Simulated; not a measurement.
# Ta(110) / 6.0 Å vacuum / Mo(110) under bias

Wanted: I(V), the biased transmission and the potential profile of Ta(110) / 6.0 Å vacuum / Mo(110).

Main program and level: unnamed code; plane-wave DFT, PBE, PAW files; density and current solved under bias between two reservoirs (Landauer), atoms on ideal sites; PAW set soft_1.

**1. Starting point**

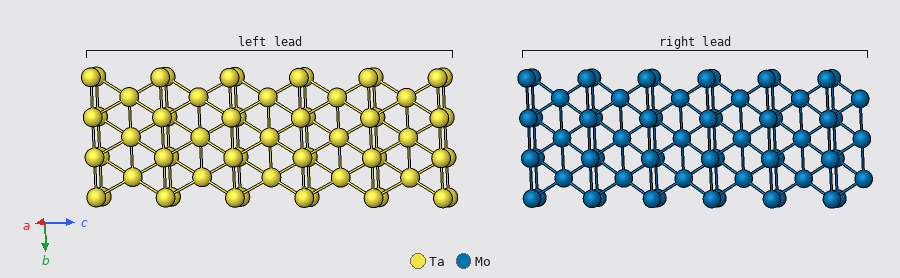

The starting structure, seen from the side, with the c axis across the page (tantalum yellow, molybdenum blue). 1×3×1 cells are drawn. Some periodic images of atoms are drawn too.

The cell holds 23 atoms: 11 Ta and 12 Mo. Cell: a = 2.860 Å, b = 2.860 Å, c = 65.579 Å, α = 90.0°, β = 90.0°, γ = 109.5°. It derives from Ta and Mo. Regions: left lead, 11 atoms (11 Ta); right lead, 12 atoms (12 Mo). Vacuum lies along c.

**2. Current against voltage**

The density is solved on a 7×7 mesh with one point along the slab's normal, since vacuum closes the cell; the transmission takes a finer 16×16 mesh, because tunnelling weighs small parts of the zone. The current is taken at 300 K, and the energy step of 0.036 eV resolves that Fermi function; the density is filled with the wider smearing of 0.1 eV, which the coarser mesh needs. The outer part of each lead acts as a reservoir. Both signs of the bias are run because the two electrodes differ.

File input.yaml:

```yaml
crystal:
  lattice:
    - [1.65128, -2.3352625713, 0.0]
    - [1.65128, 2.3352625713, 0.0]
    - [0.0, 0.0, 65.578890457]
  atoms:
    - { symbol: Ta, position: [0.0, 0.0, 0.1067416657] }
    - { symbol: Ta, position: [0.5, 0.5, 0.1423516395] }
    - { symbol: Ta, position: [0.0, 0.0, 0.1779616133] }
    - { symbol: Ta, position: [0.5, 0.5, 0.2135715871] }
    - { symbol: Ta, position: [0.0, 0.0, 0.2491815609] }
    - { symbol: Ta, position: [0.5, 0.5, 0.2847915347] }
    - { symbol: Ta, position: [0.0, 0.0, 0.3204015085] }
    - { symbol: Ta, position: [0.5, 0.5, 0.3560114823] }
    - { symbol: Ta, position: [0.0, 0.0, 0.3916214561] }
    - { symbol: Ta, position: [0.5, 0.5, 0.4272314299] }
    - { symbol: Ta, position: [0.0, 0.0, 0.4628414037] }
    - { symbol: Mo, position: [0.0, 0.0, 0.55433426] }
    - { symbol: Mo, position: [0.5, 0.5, 0.5851455395] }
    - { symbol: Mo, position: [0.0, 0.0, 0.615956819] }
    - { symbol: Mo, position: [0.5, 0.5, 0.6467680985] }
    - { symbol: Mo, position: [0.0, 0.0, 0.6775793779] }
    - { symbol: Mo, position: [0.5, 0.5, 0.7083906574] }
    - { symbol: Mo, position: [0.0, 0.0, 0.7392019369] }
    - { symbol: Mo, position: [0.5, 0.5, 0.7700132164] }
    - { symbol: Mo, position: [0.0, 0.0, 0.8008244959] }
    - { symbol: Mo, position: [0.5, 0.5, 0.8316357754] }
    - { symbol: Mo, position: [0.0, 0.0, 0.8624470548] }
    - { symbol: Mo, position: [0.5, 0.5, 0.8932583343] }
kpoints:
  mp_grid: { grid: [7, 7, 1] }
hamiltonian:
  xc: pbe
  pseudopotentials: { kind: paw, paw: { folder: soft_1 } }
scf:
  occupations: { method: fermi_dirac, width: 0.1 }
  max_iter: 80
output:
  current_voltage:
    leads: [[4, 6], [16, 18]]
    bias: [0.3, -0.3, 0.6, -0.6]
    kmesh: [16, 16]
    de: 0.036
    electrode_ends: [10, 11]
  write_potential: true
  write_density: true
  volumetric_format: npy
  elf: true
```

Command:

```
$ dft run input.yaml --threads 4 --pin off --max-ram 15360MiB --backend cpu --events-out ev --progress --plain --runs-dir out
```

Numbers of over 12 decimals in the logs are rounded to 6 here.

The log of the run:

```text
Engine: dft, aarch64-unknown-linux-gnu
Pseudopotentials: kind: paw
Pseudopotential: Ta, paw, valence charge 13, recommended cutoff 420 eV (normal), soft_1/Ta.paw
Pseudopotential: Mo, paw, valence charge 14, recommended cutoff 420 eV (normal), soft_1/Mo.paw
Functional definition: PBE
  parameter kappa = 0.804
  parameter beta = 0.066725
  exchange = pbe_x(kappa = kappa, mu = beta*pi^2/3)
  correlation = pbe_c(beta = beta)
Crystal: 23 atoms, lattice volume = 505.767 Å³
Basis set: ecut = 420 eV, 9933 PW (Γ)
Bands: 187, of which v1, the nominal top of the filled ones, is band 156 counted from 1 (155 counted from 0)
Symmetry: 4 space group operations
Space group: Cmm2 (ITA 35), of the structure as read, at distance tolerance 8.0e-5 Å
k-points: 16 of 49
Non-local potential: Ta, projectors of the file, l = 0: 3, l = 1: 2, l = 2: 2, l = 3: 1
Non-local potential: Mo, projectors of the file, l = 0: 3, l = 1: 2, l = 2: 2, l = 3: 1
PAW form: soft (Blöchl's): semilocal exchange-correlation on the pseudo side does not see the compensation charge
PAW one-centre angular grid: Ta, 590 points (default); XC on 64 Gauss nodes
PAW one-centre angular grid: Mo, 590 points (default); XC on 64 Gauss nodes
Initial wavefunctions: pseudopotential atomic-orbital guess
Functional: x = pbe(κ = 0.804, μ = 0.219515), c = pbe(β = 0.066725)
SCF iter   1: F=—  HF=-168750.875666 eV  |F-HF|=—  |Δ(HF+E_count)|=         —  Δρ=8.88e-2  dr2=3.88e3  ethr=3.10e-3  ⟨swp⟩=7.9  Hψ=13201  notcnv=0
preconditioner: auto → LDOS  [metal: Δε(μ)=0.005 eV  Ē_g=4.611 eV  σ=0.100 eV  W_gap=0.01  n_scr=128 (ndim 8)  ℏωp=18.6 eV  f_vac=0.196  D(μ)=11.89/eV (n_scr^D=42)  β→1.0]
SCF iter   2: F=—  HF=-168780.464982 eV  |F-HF|=—  |Δ(HF+E_count)|=    2.96e1  Δρ=1.56e-1  dr2=4.90e4  ethr=3.10e-3  ⟨swp⟩=7.4  Hψ=10175  notcnv=1  defer=21  recentre
SCF iter   3: F=—  HF=-168738.146463 eV  |F-HF|=—  |Δ(HF+E_count)|=    4.23e1  Δρ=5.43e-2  dr2=2.52e3  ethr=3.10e-3  ⟨swp⟩=4.2  Hψ=7527  notcnv=0  defer=1
SCF iter   4: F=—  HF=-168732.235042 eV  |F-HF|=—  |Δ(HF+E_count)|=    5.91e0  Δρ=9.42e-3  dr2=4.07e1  ethr=3.10e-3  ⟨swp⟩=3.3  Hψ=5102  notcnv=0  defer=23
SCF iter   5: F=—  HF=-168732.128301 eV  |F-HF|=—  |Δ(HF+E_count)|=   1.07e-1  Δρ=2.85e-3  dr2=3.99e-1  ethr=3.10e-3  ⟨swp⟩=1.7  Hψ=3256  notcnv=0  defer=23
SCF iter   6: F=—  HF=-168732.096620 eV  |F-HF|=—  |Δ(HF+E_count)|=   3.17e-2  Δρ=1.18e-3  dr2=6.09e-1  ethr=1.28e-4  ⟨swp⟩=2.0  Hψ=4309  notcnv=0  defer=23
SCF iter   7: F=—  HF=-168732.095428 eV  |F-HF|=—  |Δ(HF+E_count)|=   1.19e-3  Δρ=3.73e-4  dr2=5.76e-2  ethr=1.28e-4  ⟨swp⟩=1.1  Hψ=2971  notcnv=0  defer=23
SCF iter   8: F=—  HF=-168732.095341 eV  |F-HF|=—  |Δ(HF+E_count)|=   8.73e-5  Δρ=1.04e-4  dr2=9.58e-4  ethr=1.85e-5  ⟨swp⟩=1.5  Hψ=2994  notcnv=0  defer=23
SCF iter   9: F=—  HF=-168732.095224 eV  |F-HF|=—  |Δ(HF+E_count)|=   1.16e-4  Δρ=2.90e-5  dr2=4.61e-5  ethr=3.08e-7  ⟨swp⟩=2.1  Hψ=5065  notcnv=0  defer=23
SCF iter  10: F=—  HF=-168732.094639 eV  |F-HF|=—  |Δ(HF+E_count)|=   5.85e-4  Δρ=1.06e-5  dr2=1.55e-6  ethr=1.48e-8  ⟨swp⟩=2.1  Hψ=4114  notcnv=0  defer=23
SCF iter  11: F=—  HF=-168732.094641 eV  |F-HF|=—  |Δ(HF+E_count)|=   1.93e-6  Δρ=3.59e-6  dr2=2.14e-7  ethr=4.97e-10  ⟨swp⟩=2.9  Hψ=5239  notcnv=0  defer=19
SCF iter  12: F=-168732.094640 eV  HF=-168732.094640 eV  |F-HF|=4.96e-8  |Δ(HF+E_count)|=   1.45e-6  Δρ=1.66e-6  dr2=6.13e-8  ethr=3.22e-11  ⟨swp⟩=12.0  Hψ=9079  notcnv=0
SCF 1 converged in 12 iterations: F = -168732.094640 eV  dr2 = 6.13e-8
[...]
bias +0 V, iteration  1: dr2 3.84e-1 eV, mean Fermi level 14.0614 eV
bias +0 V, iteration  2: dr2 1.06e-3 eV, mean Fermi level 14.0626 eV
bias +0 V, iteration  3: dr2 9.71e-5 eV, mean Fermi level 14.0627 eV
bias +0 V, iteration  4: dr2 2.28e-5 eV, mean Fermi level 14.0628 eV
bias +0 V, iteration  5: dr2 3.03e-6 eV, mean Fermi level 14.0629 eV
bias +0 V, iteration  6: dr2 1.87e-7 eV, mean Fermi level 14.0630 eV
bias +0 V, iteration  7: dr2 3.14e-8 eV, mean Fermi level 14.0630 eV
bias +0.3 V, iteration  1: dr2 1.95e2 eV, mean Fermi level 14.0451 eV
bias +0.3 V, iteration  2: dr2 1.63e1 eV, mean Fermi level 14.0554 eV
bias +0.3 V, iteration  3: dr2 1.11e-1 eV, mean Fermi level 14.0605 eV
bias +0.3 V, iteration  4: dr2 4.70e-4 eV, mean Fermi level 14.0608 eV
bias +0.3 V, iteration  5: dr2 1.42e-5 eV, mean Fermi level 14.0609 eV
bias +0.3 V, iteration  6: dr2 1.72e-5 eV, mean Fermi level 14.0608 eV
bias +0.3 V, iteration  7: dr2 4.50e-7 eV, mean Fermi level 14.0609 eV
[...]
bias -0.6 V, iteration  3: dr2 4.70e-4 eV, mean Fermi level 14.0700 eV
bias -0.6 V, iteration  4: dr2 3.09e-5 eV, mean Fermi level 14.0701 eV
bias -0.6 V, iteration  5: dr2 4.07e-6 eV, mean Fermi level 14.0702 eV
bias -0.6 V, iteration  6: dr2 5.75e-7 eV, mean Fermi level 14.0702 eV
bias -0.6 V, iteration  7: dr2 5.27e-8 eV, mean Fermi level 14.0702 eV
transmission: 309 of 3066 steps passed
transmission: 614 of 3066 steps passed
[...]
transmission: 3066 of 3066 steps passed
WARN: The output density's exchange-correlation potential varies sharply where the density is thin. Do not read a vacuum level from v_tot or v_xc, or from such a field of the output density. On a cell that repeats whose density bears no net charge and no dipole along the vacuum's axis use v_es (v_loc + v_h of the components); under efield.dipole_correction with no amplitude use v_es + v_field, which holds any externa [...]
SCF converged after 12 iterations
Free energy (F): -168732.094640 eV
Harris-Foulkes:  -168732.094640 eV  (|F-HF|=4.96e-8)
Internal energy: -168731.339547 eV  (E = F + TS)
E sigma→0 (E₀):  -168731.717093 eV
Entropy (-TS):   -0.755093 eV (-32.830 meV/atom)
Fermi energy:    14.058265 eV
--- Per-component energies (eV) ---
  E_band       = -3627.601127
  E_kinetic    = 9389.160629
  E_local      = -376357.031979  (includes V_loc(G=0)·N_el)
  E_nonlocal   = 1662.501583
  E_hartree    = 184964.735857
  E_xc         = -5642.632129
  E_vxc        = -5198.598524  (∫ρ·V_xc dr)
  E_paw        = -129894.334664  (= ΣΔE_a)
  E_vpaw       = -3053.071604  (= ΣTr[D̂ρ^β])
  E_aug_tail   = 0.001609  (compensation charges beyond the density's cutoff)
  E_ewald      = 147146.259548
  E_smearing   = -0.755093  (= −TS)
  E_closure    = -0.000000  (closes the sum)
  Σ components = -168732.094640   (vs F -168732.094640, Δ=0.00e0)
--- Band table (eV; the first three rows and the last of 16) ---
  k-point 0: bands = [... 152 lower, 14.1873, 14.2498, 14.3063, 14.3631, 14.3741, 14.5912, 14.6121, 14.6622, ... 27 higher]
  k-point 1: bands = [... 152 lower, 13.9136, 14.0089, 14.0548, 14.0884, 14.1026, 14.1898, 14.2827, 14.3091, ... 27 higher]
  k-point 2: bands = [... 152 lower, 13.5753, 13.6206, 13.6689, 13.7007, 13.7331, 13.7913, 13.8266, 13.8971, ... 27 higher]
  k-point 15: bands = [... 152 lower, 15.1211, 15.1818, 15.2501, 15.3048, 15.3640, 15.4955, 15.5334, 15.6454, ... 27 higher]
--- Current–voltage curve ---
  leads      : [4, 6] from 7.00 to 30.35 and [16, 18] from 36.35 to 58.58 Å, reservoirs outside 21.86 and 44.43
  electrodes : end at 30.35 and 36.35 Å
  density    : 285 bands, filled at a thermal energy of 1.000e-1 eV; current at 300 K
  bias (V)   current (A)   every other point   every other energy   edges, levels   drop (V)   electrons moved   misfit (meV)   iterations
        +0      0.0000e0            0.0000e0             0.0000e0        0.0000e0     +0.000            0.00e0           52.8   7
      +0.3     2.2019e-6           2.1963e-6            2.2112e-6       2.5780e-8     +0.279           3.03e-3           55.8   8
      -0.3    -1.6264e-6          -2.0595e-6           -1.6310e-6       2.7215e-8     -0.282          -3.75e-3           50.0   7
      +0.6     3.7527e-6           3.9575e-6            3.7450e-6       2.5561e-8     +0.562           5.16e-3           61.0   7
      -0.6    -2.5709e-6          -2.8684e-6           -2.5749e-6       1.2391e-7     -0.575          -7.67e-3           45.7   7
  At 0 V the conductance is 7.2233e-6 S, 9.3660e13 S/m².
```

Elapsed: 31 min, on 4 threads of Arm Neoverse V1, shared host; peak memory 4.5 GiB.

Reading the cycles: dr2 is the Hartree energy of the density residual (eV), the measure of convergence; HF is the Harris–Foulkes estimate of the energy, which meets the free energy F at convergence.

Numbers from this step:

```
free energy                               : -168732.0946 eV
energy at zero smearing                   : -168731.7171 eV
Fermi energy                              : 14.06 eV
conductance at 0 V                        : 9.37e13 S/m²
conductance at 0 V per cell               : 0.09323 G₀
current at 0.3 V                          : 2.20e-6 A
voltage drop at 0.3 V                     : 0.2793 V
current at -0.3 V                         : -1.63e-6 A
voltage drop at -0.3 V                    : -0.2820 V
current at 0.6 V                          : 3.75e-6 A
voltage drop at 0.6 V                     : 0.5620 V
current at -0.6 V                         : -2.57e-6 A
voltage drop at -0.6 V                    : -0.5751 V
cell area                                 : 7.712 Å²
I/V at the lowest positive bias, per cell : 0.09473 G₀
```

Cell area 7.712 Å². Current through one cell, I against bias:

```
bias (V)  current through one cell, I (μA)
  -0.600                             -2.57
  -0.300                             -1.63
   0.000                                 0
   0.300                              2.20
   0.600                              3.75
```

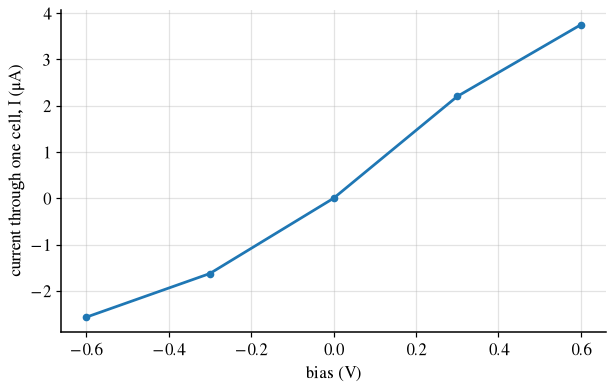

Current through one cell, I against bias.

Curves for up to five of the biases; the window between the two Fermi levels is ±V/2. Transmission per spin, zone mean against energy, zero at the mean Fermi level; read off at these points:

```
energy (eV)     0 V   0.3 V  -0.3 V   0.6 V  -0.6 V
     -0.576       -       -       -  0.0303  0.0387
     -0.432       -  0.0314  0.0677  0.0351  0.0411
     -0.288  0.0608  0.0476  0.0595  0.0388  0.0665
     -0.180  0.0865  0.0649  0.0708  0.0663  0.0593
     -0.144  0.0740  0.0779  0.0738  0.0650  0.0491
     -0.108  0.0954   0.105  0.0718  0.0761  0.0526
      0.000  0.0944  0.0917  0.0736   0.112  0.0499
      0.036  0.0997  0.0952  0.0738   0.106  0.0497
      0.144  0.0778  0.0969  0.0585  0.0792  0.0535
      0.288  0.0625  0.0646  0.0617  0.0845  0.0579
      0.432       -  0.0585  0.0527  0.0647  0.0317
      0.576       -       -       -  0.0496  0.0176
```

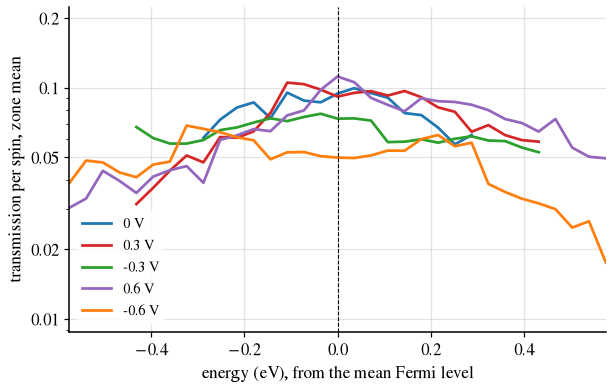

Transmission per spin, zone mean, plotted against energy.

Open channels of the leads at 0 V, zone mean against energy, zero at the Fermi level:

```
energy (eV)  channels left  channels right
     -0.288           2.00            1.21
     -0.252           2.16            1.21
     -0.216           2.05            1.23
     -0.180           1.99            1.14
     -0.144           2.00            1.21
     -0.108           2.00            1.22
     -0.072           1.91            1.27
     -0.036           1.86            1.27
      0.000           1.74            1.33
      0.036           1.67            1.42
      0.072           1.63            1.46
      0.108           1.62             1.5
      0.144           1.55            1.49
      0.180           1.52            1.55
      0.216           1.44            1.70
      0.252           1.38            1.80
      0.288           1.40            1.79
```

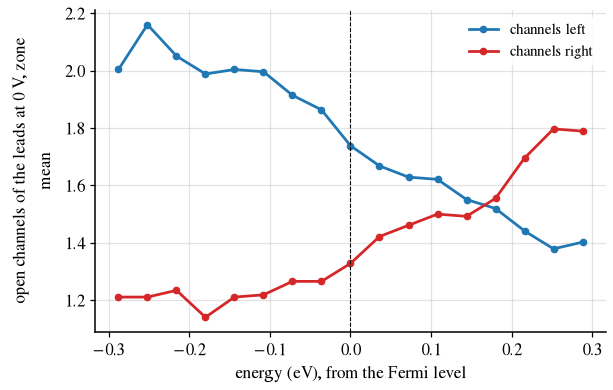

Open channels of the leads at 0 V, zone mean against energy.

Hartree potential energy less that at 0 V, planar mean against z:

```
z (Å)  0.3 V (eV)  -0.3 V (eV)  0.6 V (eV)  -0.6 V (eV)
    0     0.00212      0.00189     0.00546       0.0035
    5       0.144       -0.142       0.290       -0.285
   10       0.148       -0.147       0.299       -0.293
   15       0.145       -0.144       0.293       -0.289
   20       0.136       -0.138       0.275       -0.280
   25       0.137       -0.138       0.273       -0.278
   30       0.134       -0.136       0.262       -0.266
   35      -0.124        0.123      -0.246        0.243
   40      -0.141        0.142      -0.280        0.285
   45      -0.142        0.145      -0.285        0.295
   50      -0.148        0.150      -0.294        0.302
   55      -0.151        0.153      -0.300        0.306
   60      -0.153        0.154      -0.303        0.308
   65     -0.0155       0.0195     -0.0299       0.0389
```

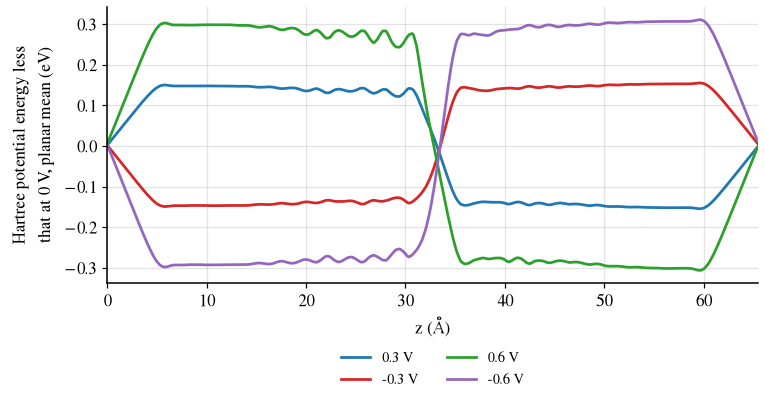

Hartree potential energy less that at 0 V, planar mean against z.

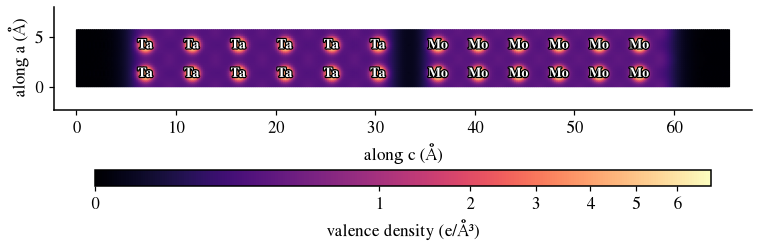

Valence density in the ca plane at fractional y = 0.000, with atoms of Ta and Mo within 0.2 Å of it. It is the smooth field of the valence electrons, not physical close to the nuclei. The map starts off the cell's origin, so that atoms lie inside it. The colour scale is stretched toward low values.

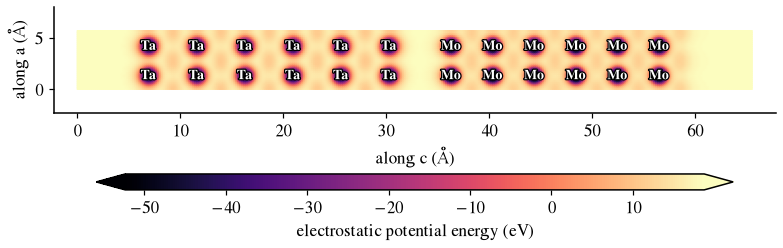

Electrostatic potential energy in the ca plane at fractional y = 0.000, with atoms of Ta and Mo within 0.2 Å of it. With pseudopotentials it is smooth inside the atoms' cores, unlike the true potential. The map starts off the cell's origin, so that atoms lie inside it.

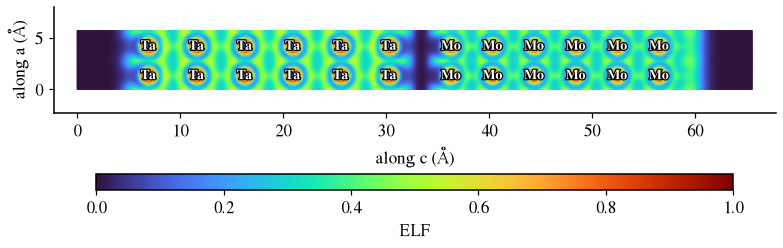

ELF in the ca plane at fractional y = 0.000, with atoms of Ta and Mo within 0.2 Å of it. It is the smooth field of the valence electrons, not physical close to the nuclei. The map starts off the cell's origin, so that atoms lie inside it.

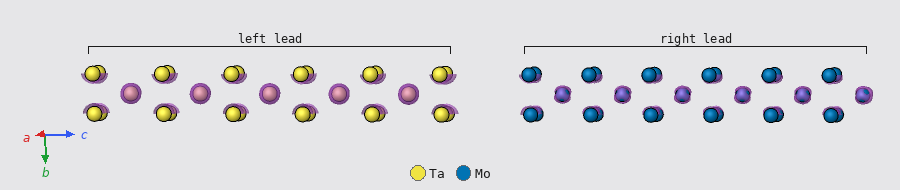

Surface of ELF = 0.71.

The biased cycles converged, and the potential of a lead differs from one period to the next by at most 61 meV, more than the few hundredths of an eV wanted.

By hand: at 0.6 V the transmission averages 0.0804 per spin between −V/2 and V/2, so I ≈ G0 T V = 7.748×10⁻⁵ S × 0.0804 × 0.6 V = 3.7e-6 A, against 3.8e-6 A from the program's sum.

**3. Differences of the sweep**

This step: plane-wave DFT, PBE, PAW files; density and current solved under bias between two reservoirs (Landauer), differences of the sweep; PAW set soft_1.

The dI/dV by differences by bias:

```
bias (V)  dI/dV by differences (G0 a cell)
  -0.450                            0.0406
  -0.150                            0.0700
   0.150                            0.0947
   0.450                            0.0667
```

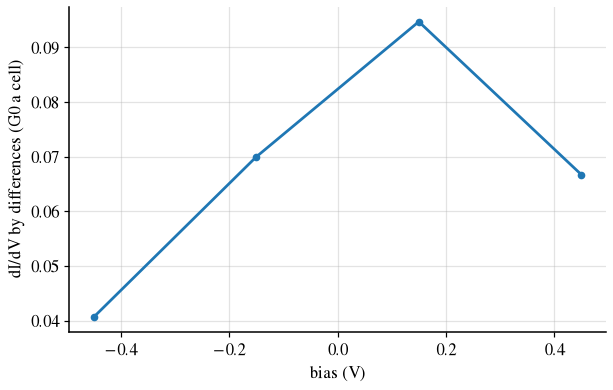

dI/dV by differences, plotted against bias.

Rectification, by row:

```
|V| (V)  I(+V) / |I(-V)|
    0.3            1.354
    0.6             1.46
```

**4. What came out**

* conductance at 0 V: 9.4e13 S/m²
* current density at -0.6 V: -3.33e13 A/m²
* current density at -0.3 V: -2.11e13 A/m²
* current density at 0.3 V: 2.85e13 A/m²
* current density at 0.6 V: 4.87e13 A/m²
* voltage drop at 0.6 V: 0.562 V

**Reading.** The junction passes 4.9e13 A/m² at 0.6 V and has a conductance of 9.4e13 S/m² at 0 V. With 0.093 G0 per surface cell the junction lies between tunnelling and contact. 93.7 % of the bias falls between the cuts in the two leads at 0.6 V, the rest at the reservoirs. From 0.3 to 0.6 V in size, I/V changes by a factor of 0.85 on the positive branch (near linear) and 0.79 on the negative one (sublinear). At ±0.6 V the current is 1.5 times larger when the lower lead has the higher Fermi level, and the half mesh gives the same sense (1.4). The leads' potential fails to repeat by up to 61 meV, more than the few hundredths of an eV wanted. On every other k-point the current differs by up to 27 % (at -0.3 V), so the mesh isn't converged. Spin-orbit coupling is left out, which matters for Ta. Mo(110) is stretched by 4.9 % in plane to fit Ta(110), at its own atomic volume.

[Logs are printed without paths, hosts, clocks, repeated set-up lines and the standing remarks that a program may print on its own settings, such as how far it seeks lower states.]

[Hosts, paths, dates, database ids (printed as entryN), source tags and the programs' standing remarks are cut or masked in the printed files.]
